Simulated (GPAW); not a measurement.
# Spin states calculation of AlCl₂O (part 1 of 2)

AlCl₂O, multiplicity 2, SMILES [O][Al]([Cl])[Cl], computed with PBE/dzp, UKS, scalar-relativistic datasets (GPAW 26.7.0).

The geometry comes from this level: GFN2-xTB.

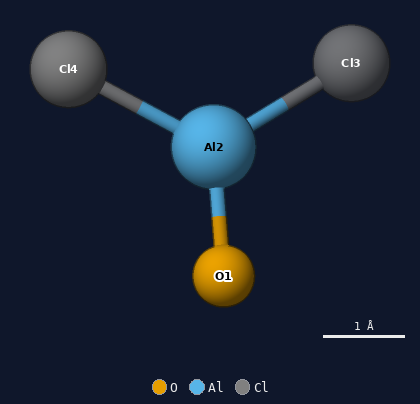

**Figure 1.** The structure (ball-and-stick view, seen at a tilt; atoms are numbered from 1 in the order of the input). Sticks mark near contacts. Bond lengths as drawn: Al–Cl 2.05 Å and Al–O 1.62 Å.

## Input (spin.py)
```python
import numpy as np
from ase import Atoms
from ase.units import Bohr
from gpaw import GPAW

positions_bohr = np.array(
              [[  0.159209,   0.825791,   3.151893],
               [ -0.011036,   0.068616,   0.182094],
               [  2.209392,  -2.841392,  -1.084249],
               [ -2.357585,   1.946985,  -2.249757]])
molecule = Atoms(["O", "Al", "Cl", "Cl"], positions=positions_bohr * Bohr)
molecule.center(vacuum=4.5)

energies = {}
for name, charge, unpaired in [("doublet", 0, 1), ("quartet", 0, 3)]:
    molecule.set_initial_magnetic_moments([unpaired / len(molecule)] * len(molecule))
    calc = GPAW(mode="lcao",
                basis="dzp",
                h=0.16,
                xc="PBE",
                charge=charge,
                occupations={"name": "fermi-dirac", "width": 0.0, "fixmagmom": unpaired > 0},
                maxiter=120,
                symmetry="off",
                txt="-")
    molecule.calc = calc
    energies[name] = molecule.get_potential_energy()
    print(f'{name:10} {energies[name]:12.5f} eV')

lowest = min(energies, key=energies.get)
for name, e in energies.items():
    print(f'{name:10} {e - energies[lowest]:8.3f} eV above the lowest')
```

Hardware: 1 thread of Arm Neoverse V2, 24 GiB of memory available, shared host.

Run as:
```bash
python spin.py > spin.log
```

## What the program printed
```
__  _  _
 | _ |_)|_||  |
 |__||  | ||/\| - 26.7.0

units:  Angstrom and eV
cores:  1
OpenMP: False

Versions:
  Python: 3.12.14
  ASE:    3.29.0
  Numpy:  2.5.5
  Scipy:  1.18.1
  Libxc:  7.0.0

        _gpaw.cpython-312-aarch64-linux-gnu.so

Input parameters:
  mode=LCAO(),
  basis={'default': 'dzp'},
  charge=0.0,
  h=0.16,
  maxiter=120,
  occupations=Occupations(name='fermi-dirac', width=0.0, fixmagmom=True),
  symmetry=Symmetry(point_group=False, time_reversal=False),
  xc=XC(name='PBE')
        .---------------------------.
       /|                           |
      / |                           |
     /  |                           |
    /   |                           |
   /    |                           |
  /     |                           |
 *      |                           |
 |      |                           |
 |      |          O                |
 |      |                           |
 |      |          Al               |
 |      |       Cl                  |
 |      |            Cl             |
 |      |                           |
 |      .---------------------------.
 |     /                           /
 |    /                           /
 |   /                           /
 |  /                           /
 | /                           /
 |/                           /
 *---------------------------*

Atoms  # Å, Bohr magnetons
|   | symbol |        x |        y |        z |    initial magnetic moments |
|---|--------|----------|----------|----------|-----------------------------|
| 0 |      O | 5.831830 | 6.440590 | 7.358430 | ( 0.0000,  0.0000,  0.2500) |
| 1 |     Al | 5.741740 | 6.039910 | 5.786880 | ( 0.0000,  0.0000,  0.2500) |
| 2 |     Cl | 6.916740 | 4.500000 | 5.116760 | ( 0.0000,  0.0000,  0.2500) |
| 3 |     Cl | 4.500000 | 7.033900 | 4.500000 | ( 0.0000,  0.0000,  0.2500) |

Unit cell  # Å
| periodic |         x |         y |         z |   lengths |    angles |
|----------|-----------|-----------|-----------|-----------|-----------|
|       no | 11.416740 |  0.000000 |  0.000000 | 11.416740 | 90.000000 |
|       no |  0.000000 | 11.533900 |  0.000000 | 11.533900 | 90.000000 |
|       no |  0.000000 |  0.000000 | 11.858430 | 11.858430 | 90.000000 |

Number of symmetries: 1
Symmetry operations  # r_c * U_cc + t_c -> r_c
|   | kind |            matrix            |
|---|------|------------------------------|
| 0 |  E   |  1, 0, 0,  0, 1, 0,  0, 0, 1 |

BZ-sampling:
  Number of BZ points: 1
  Number of IBZ points: 1

  Monkhorst-Pack size: [1, 1, 1]
  Monkhorst-Pack shift: [0, 0, 0]

K-points  # in reciprocal-cell coordinates
|   |                                coordinates |     weight |
|---|--------------------------------------------|------------|
| 0 | (  0.00000000,   0.00000000,   0.00000000) | 1.00000000 |

basis functions: 52
Spin-components: 2 (collinear spins)
Bands:           16
Projectors:      20
Spin-degeneracy: 1
Datatype:        <class 'float'>

  Storage: CPU
  Wave functions: 13_312 bytes (13_312 per core)

Parallelization:
  kpt:    1
  domain: 1
  band:   1

Density:
  Valence electrons: 23.0
  Components: 2
  Grid points: [72 72 76]
  Charge: 0.0  # |e|

Potential:
  Grid points: [72 72 76]

species:
  O:
    name:    Oxygen
    Z:       8.0
    valence: 6
    core:    2
    charge:  0.0  # [|e|]
    file:    O.PBE.gz
    compensation charges:
      type: gauss
      rc: 0.21  # [Å]
      lmax: 2
    cutoffs:
      filter: 1.17  # [Å]
      core: 0.83  # [Å]
    projectors
    | kind |    occ | energy [eV] | rcut [Å] |
    |------|--------|-------------|----------|
    |   2s |  2.000 |     -23.961 |    0.688 |
    |   2p |  4.000 |      -9.029 |    0.598 |
    |    s |        |       3.251 |    0.688 |
    |    p |        |      18.182 |    0.598 |
    |    d |        |       0.000 |    0.619 |

    LCAO basis set for O:
      Name: dzp
      File: O.dzp.basis.gz
      Number of radial functions: 5
      Number of spherical harmonics: 13
        l=0, rc=4.3438 Bohr: 2s-sz confined orbital
        l=1, rc=5.3906 Bohr: 2p-sz confined orbital
        l=0, rc=2.2969 Bohr: 2s-dz split-valence wave
        l=1, rc=2.8906 Bohr: 2p-dz split-valence wave
        l=2, rc=5.3906 Bohr: d-type Gaussian polarization
      Number of RI-basis functions 0

  Al:
    name:    Aluminium
    Z:       13.0
    valence: 3
    core:    10
    charge:  0.0  # [|e|]
    file:    Al.PBE.gz
    compensation charges:
      type: gauss
      rc: 0.34  # [Å]
      lmax: 2
    cutoffs:
      filter: 1.91  # [Å]
      core: 2.36  # [Å]
    projectors
    | kind |    occ | energy [eV] | rcut [Å] |
    |------|--------|-------------|----------|
    |   3s |  2.000 |      -7.753 |    1.085 |
    |   3p |  1.000 |      -2.712 |    1.085 |
    |    s |        |      19.459 |    1.085 |
    |    p |        |      24.499 |    1.085 |
    |    d |        |       0.000 |    1.085 |

    LCAO basis set for Al:
      Name: dzp
      File: Al.dzp.basis.gz
      Number of radial functions: 5
      Number of spherical harmonics: 13
        l=0, rc=7.8750 Bohr: 3s-sz confined orbital
        l=1, rc=10.4219 Bohr: 3p-sz confined orbital
        l=0, rc=4.6094 Bohr: 3s-dz split-valence wave
        l=1, rc=6.2812 Bohr: 3p-dz split-valence wave
        l=2, rc=10.4219 Bohr: d-type Gaussian polarization
      Number of RI-basis functions 0

  Cl:
    name:    Chlorine
    Z:       17.0
    valence: 7
    core:    10
    charge:  0.0  # [|e|]
    file:    Cl.PBE.gz
    compensation charges:
      type: gauss
      rc: 0.25  # [Å]
      lmax: 2
    cutoffs:
      filter: 1.40  # [Å]
      core: 1.49  # [Å]
    projectors
    | kind |    occ | energy [eV] | rcut [Å] |
    |------|--------|-------------|----------|
    |   3s |  2.000 |     -20.689 |    0.794 |
    |   3p |  5.000 |      -8.594 |    0.794 |
    |    s |        |       6.523 |    0.794 |
    |    p |        |      18.617 |    0.794 |
    |    d |        |       0.000 |    0.794 |

    LCAO basis set for Cl:
      Name: dzp
      File: Cl.dzp.basis.gz
      Number of radial functions: 5
      Number of spherical harmonics: 13
        l=0, rc=5.1719 Bohr: 3s-sz confined orbital
        l=1, rc=6.2656 Bohr: 3p-sz confined orbital
        l=0, rc=2.8281 Bohr: 3s-dz split-valence wave
        l=1, rc=3.5156 Bohr: 3p-dz split-valence wave
        l=2, rc=6.2656 Bohr: d-type Gaussian polarization
      Number of RI-basis functions 0

Reference energy: -33754.174357  # eV

eigensolver:
  <gpaw.new.lcao.eigensolver.LCAOEigensolver object at 0xef756c920cb0>
density mixing:
  MSR1-Mixer
  Pratt-step length: 0.05
  Maximum mixing coefficient: 0.75
  Old densities: 10
  SVD Regularization: 0.005
  Good broyden scale: 1.0
  Trust region scale: 1.0
  Backstep threshold: 4.0
  History deletion threshold: 6.0
  Fourier metric: weight=20.0, sigma=0.015

occupation numbers:
  Fixed magnetic moment: 1.000
  # Zero width

FastPoissonSolver using
    Stencil: 6*3+1=19 point O(h^6) finite-difference Laplacian
    FFT axes: []
    FST axes: [np.int64(0), np.int64(1), np.int64(2)]

xc functional:
  name: PBE with 2 nearest neighbor stencil
interpolation: tri-quintic # 5. degree polynomial

        .---------------------------.
       /|                           |
      / |                           |
     /  |                           |
    /   |                           |
   /    |                           |
  /     |                           |
 *      |                           |
 |      |                           |
 |      |          O                |
 |      |                           |
 |      |          Al               |
 |      |       Cl                  |
 |      |            Cl             |
 |      |                           |
 |      .---------------------------.
 |     /                           /
 |    /                           /
 |   /                           /
 |  /                           /
 | /                           /
 |/                           /
 *---------------------------*

Atoms  # Å, Bohr magnetons
|   | symbol |        x |        y |        z |    initial magnetic moments |
|---|--------|----------|----------|----------|-----------------------------|
| 0 |      O | 5.831830 | 6.440590 | 7.358430 | ( 0.0000,  0.0000,  0.2500) |
| 1 |     Al | 5.741740 | 6.039910 | 5.786880 | ( 0.0000,  0.0000,  0.2500) |
| 2 |     Cl | 6.916740 | 4.500000 | 5.116760 | ( 0.0000,  0.0000,  0.2500) |
| 3 |     Cl | 4.500000 | 7.033900 | 4.500000 | ( 0.0000,  0.0000,  0.2500) |

Unit cell  # Å
| periodic |         x |         y |         z |   lengths |    angles |
|----------|-----------|-----------|-----------|-----------|-----------|
|       no | 11.416740 |  0.000000 |  0.000000 | 11.416740 | 90.000000 |
|       no |  0.000000 | 11.533900 |  0.000000 | 11.533900 | 90.000000 |
|       no |  0.000000 |  0.000000 | 11.858430 | 11.858430 | 90.000000 |

Number of symmetries: 1
Symmetry operations  # r_c * U_cc + t_c -> r_c
|   | kind |            matrix            |
|---|------|------------------------------|
| 0 |  E   |  1, 0, 0,  0, 1, 0,  0, 0, 1 |

BZ-sampling:
  Number of BZ points: 1
  Number of IBZ points: 1

  Monkhorst-Pack size: [1, 1, 1]
  Monkhorst-Pack shift: [0, 0, 0]

K-points  # in reciprocal-cell coordinates
|   |                                coordinates |     weight |
|---|--------------------------------------------|------------|
| 0 | (  0.00000000,   0.00000000,   0.00000000) | 1.00000000 |

basis functions: 52
Spin-components: 2 (collinear spins)
Bands:           16
Projectors:      20
Spin-degeneracy: 1
Datatype:        <class 'float'>

  Storage: CPU
  Wave functions: 13_312 bytes (13_312 per core)

Parallelization:
  kpt:    1
  domain: 1
  band:   1

Density:
  Valence electrons: 23.0
  Components: 2
  Grid points: [72 72 76]
  Charge: 0.0  # |e|

Potential:
  Grid points: [72 72 76]

species:
  O:
    name:    Oxygen
    Z:       8.0
    valence: 6
    core:    2
    charge:  0.0  # [|e|]
    file:    O.PBE.gz
    compensation charges:
      type: gauss
      rc: 0.21  # [Å]
      lmax: 2
    cutoffs:
      filter: 1.17  # [Å]
      core: 0.83  # [Å]
    projectors
    | kind |    occ | energy [eV] | rcut [Å] |
    |------|--------|-------------|----------|
    |   2s |  2.000 |     -23.961 |    0.688 |
    |   2p |  4.000 |      -9.029 |    0.598 |
    |    s |        |       3.251 |    0.688 |
    |    p |        |      18.182 |    0.598 |
    |    d |        |       0.000 |    0.619 |

    LCAO basis set for O:
      Name: dzp
      File: O.dzp.basis.gz
      Number of radial functions: 5
      Number of spherical harmonics: 13
        l=0, rc=4.3438 Bohr: 2s-sz confined orbital
        l=1, rc=5.3906 Bohr: 2p-sz confined orbital
        l=0, rc=2.2969 Bohr: 2s-dz split-valence wave
        l=1, rc=2.8906 Bohr: 2p-dz split-valence wave
        l=2, rc=5.3906 Bohr: d-type Gaussian polarization
      Number of RI-basis functions 0

  Al:
    name:    Aluminium
    Z:       13.0
    valence: 3
    core:    10
    charge:  0.0  # [|e|]
    file:    Al.PBE.gz
    compensation charges:
      type: gauss
      rc: 0.34  # [Å]
      lmax: 2
    cutoffs:
      filter: 1.91  # [Å]
      core: 2.36  # [Å]
    projectors
    | kind |    occ | energy [eV] | rcut [Å] |
    |------|--------|-------------|----------|
    |   3s |  2.000 |      -7.753 |    1.085 |
    |   3p |  1.000 |      -2.712 |    1.085 |
    |    s |        |      19.459 |    1.085 |
    |    p |        |      24.499 |    1.085 |
    |    d |        |       0.000 |    1.085 |

    LCAO basis set for Al:
      Name: dzp
      File: Al.dzp.basis.gz
      Number of radial functions: 5
      Number of spherical harmonics: 13
        l=0, rc=7.8750 Bohr: 3s-sz confined orbital
        l=1, rc=10.4219 Bohr: 3p-sz confined orbital
        l=0, rc=4.6094 Bohr: 3s-dz split-valence wave
        l=1, rc=6.2812 Bohr: 3p-dz split-valence wave
        l=2, rc=10.4219 Bohr: d-type Gaussian polarization
      Number of RI-basis functions 0

  Cl:
    name:    Chlorine
    Z:       17.0
    valence: 7
    core:    10
    charge:  0.0  # [|e|]
    file:    Cl.PBE.gz
    compensation charges:
      type: gauss
      rc: 0.25  # [Å]
      lmax: 2
    cutoffs:
      filter: 1.40  # [Å]
      core: 1.49  # [Å]
    projectors
    | kind |    occ | energy [eV] | rcut [Å] |
    |------|--------|-------------|----------|
    |   3s |  2.000 |     -20.689 |    0.794 |
    |   3p |  5.000 |      -8.594 |    0.794 |
    |    s |        |       6.523 |    0.794 |
    |    p |        |      18.617 |    0.794 |
    |    d |        |       0.000 |    0.794 |

    LCAO basis set for Cl:
      Name: dzp
      File: Cl.dzp.basis.gz
      Number of radial functions: 5
      Number of spherical harmonics: 13
        l=0, rc=5.1719 Bohr: 3s-sz confined orbital
        l=1, rc=6.2656 Bohr: 3p-sz confined orbital
        l=0, rc=2.8281 Bohr: 3s-dz split-valence wave
        l=1, rc=3.5156 Bohr: 3p-dz split-valence wave
        l=2, rc=6.2656 Bohr: d-type Gaussian polarization
      Number of RI-basis functions 0

Reference energy: -33754.174357  # eV

eigensolver:
  <gpaw.new.lcao.eigensolver.LCAOEigensolver object at 0xef756a7550a0>
density mixing:
  MSR1-Mixer
  Pratt-step length: 0.05
  Maximum mixing coefficient: 0.75
  Old densities: 10
  SVD Regularization: 0.005
  Good broyden scale: 1.0
  Trust region scale: 1.0
  Backstep threshold: 4.0
  History deletion threshold: 6.0
  Fourier metric: weight=20.0, sigma=0.015

occupation numbers:
  Fixed magnetic moment: 1.000
  # Zero width

FastPoissonSolver using
    Stencil: 6*3+1=19 point O(h^6) finite-difference Laplacian
    FFT axes: []
    FST axes: [np.int64(0), np.int64(1), np.int64(2)]

xc functional:
  name: PBE with 2 nearest neighbor stencil
interpolation: tri-quintic # 5. degree polynomial

Initialization done in: 6.251 s

convergence criteria:
- Maximum [total energy] change in last 3 cyles: 0.0005 eV / valence electron
- Maximum integral of absolute [dens]ity change: 0.0001 electrons / valence electron
- Maximum integral of absolute [eigenst]ate change: 4e-08 eV^2 / valence electron
maximum number of iterations: 120

SCF iterations
|iter     |     time |      energy | eigst |  dens |  magmom |
|---------|----------|-------------|-------|-------|---------|
|iter:   1| 00:00:06 |  -16.031883 |      c|       |  +0.9990|
|iter:   2| 00:00:08 |  -14.839490 |      c| -0.75 |  +0.9990|
|iter:   3| 00:00:09 |  -14.665415 |      c| -0.81 |  +0.9994|
|iter:   4| 00:00:11 |  -14.011291 |      c| -0.87 |  +0.9995|
|iter:   5| 00:00:12 |  -14.255914 |      c| -1.01 |  +0.9999|
|iter:   6| 00:00:13 |  -14.083854 |      c| -1.17 |  +0.9999|
|iter:   7| 00:00:15 |  -14.095473 |      c| -1.49 |  +1.0000|
|iter:   8| 00:00:16 |  -14.089409 |      c| -1.64 |  +1.0000|
|iter:   9| 00:00:18 |  -14.084253c|      c| -1.87 |  +1.0000|
|iter:  10| 00:00:19 |  -14.083559c|      c| -2.36 |  +1.0000|
|iter:  11| 00:00:21 |  -14.083537c|      c| -2.90 |  +1.0000|
|iter:  12| 00:00:22 |  -14.083528c|      c| -3.18 |  +1.0000|
|iter:  13| 00:00:24 |  -14.083529c|      c| -4.13c|  +1.0000|

Converged in 13 steps
SCF loop duration: 17.196 s (1.323 s/step)
Energy contributions relative to reference atoms: (reference = -33754.174357)

Energy contributions:
  Kinetic:          36.736011
  Coulomb:         -31.790210
  Zero:              0.134144
  External:          0.000000
  Xc:              -19.163474
  Entropy:           0.000000
  Spinorbit:         0.000000
  ----------------------------
  Free energy:     -14.083529
  Extrapolated:    -14.083529

dipole moment: (-0.021672, -0.052502, -0.238455)  # |e|*Ang

Total magnetic moment: (0.000000, 0.000000, 1.000001)

Local magnetic moments
|        x |        y |         z |
|----------|----------|-----------|
| 0.000000 | 0.000000 |  0.480801 |  # O    0
| 0.000000 | 0.000000 | -0.007378 |  # Al   1
| 0.000000 | 0.000000 |  0.036039 |  # Cl   2
| 0.000000 | 0.000000 |  0.029149 |  # Cl   3
```

The GPAW run behind this (4 atoms in its input) needed 75 s on one thread of Arm Neoverse V2. The machine was shared with other jobs.
